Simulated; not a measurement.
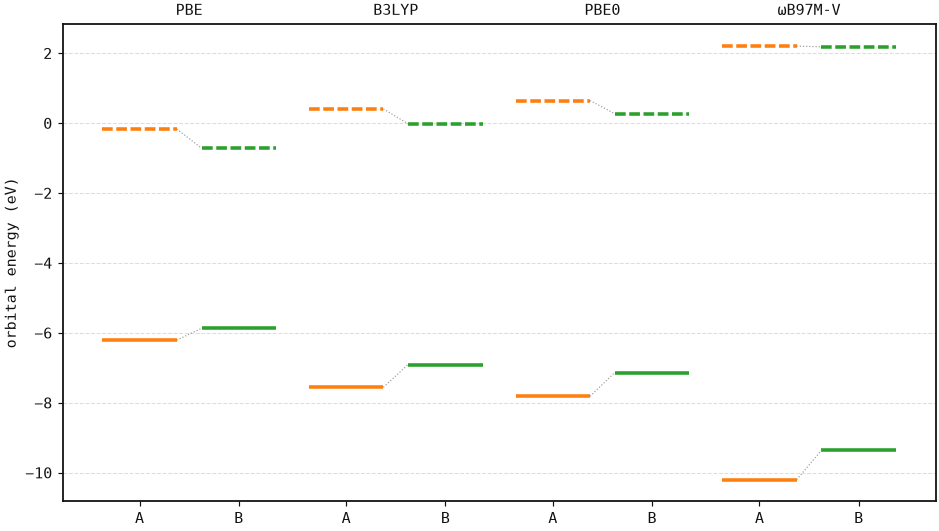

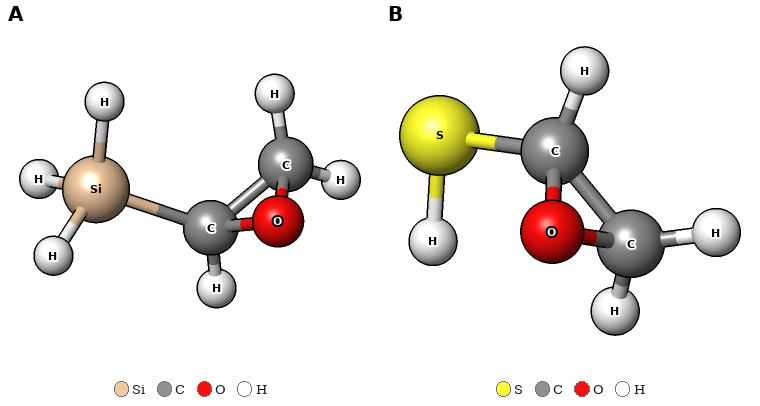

One change: A, C₂H₆OSi (SMILES [SiH3][C@H]1CO1), becomes B, C₂H₄OS (SMILES S[C@@H]1CO1). SiH₃ on C is replaced by SH. HOMO (solid) and LUMO (dashed) computed in def2-TZVPP at PBE0-D4/def2-TZVP geometries, both minima by their frequencies, gas phase. Empty levels above zero depend strongly on the basis.

What does the change do to HOMO and LUMO?

Answer. PBE: the HOMO rises by 0.34 eV, the LUMO falls by 0.55 eV, and the separation goes from 6.04 to 5.16 eV. B3LYP: the HOMO rises by 0.65 eV, the LUMO falls by 0.43 eV, and the separation goes from 7.96 to 6.89 eV. PBE0: the HOMO rises by 0.68 eV, the LUMO falls by 0.38 eV, and the separation goes from 8.46 to 7.40 eV. ωB97M-V: the HOMO rises by 0.84 eV, the LUMO falls by 0.02 eV, and the separation goes from 12.41 to 11.54 eV.

Do the functionals agree on the effect?

Answer. They agree on the direction for both levels; the HOMO shift lies between 0.34 and 0.84 eV and the LUMO shift between −0.55 and −0.02 eV, while the separations themselves differ by up to 6.4 eV between functionals.
